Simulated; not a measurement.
# The band structure of 2H-WSTe bilayer, 2H (AA')

2H-WSTe bilayer, 2H (AA'), with a = 3.325 Å in the plane. These bands were calculated with the PBE functional (a plane-wave cutoff of 420 eV and 18 × 18 × 1 k-points). Zero is the top of the valence band.

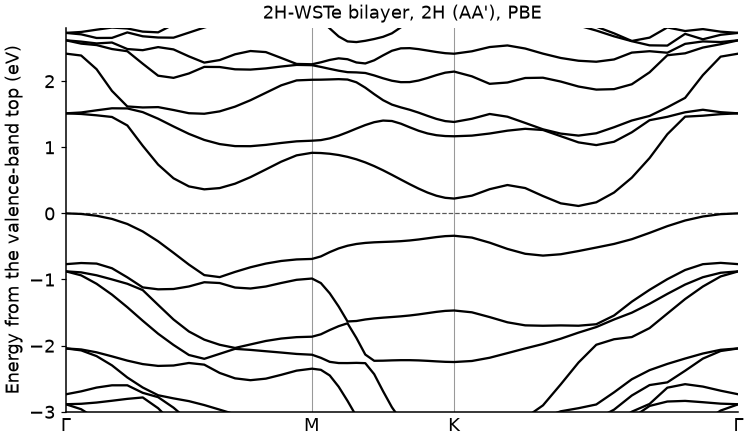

## Read from the plot

1. Where on the path does the valence band peak?
2. Where is the bottom of the conduction band?
3. Is the gap on this path direct, and how large is it?

## Answers

1. At Γ.
2. Between K and Γ (about 44 % of the way from K).
3. Indirect, 0.11 eV; the smallest vertical gap is 0.56 eV.

Spin–orbit coupling is left out.

The run (SCF, bands and DOS, PBE-D3(BJ), TeWS, 6 atoms, k-mesh 18×18×1, cutoff 420 eV) took 40 s on 4 threads of AMD EPYC (Zen 3), shared host.
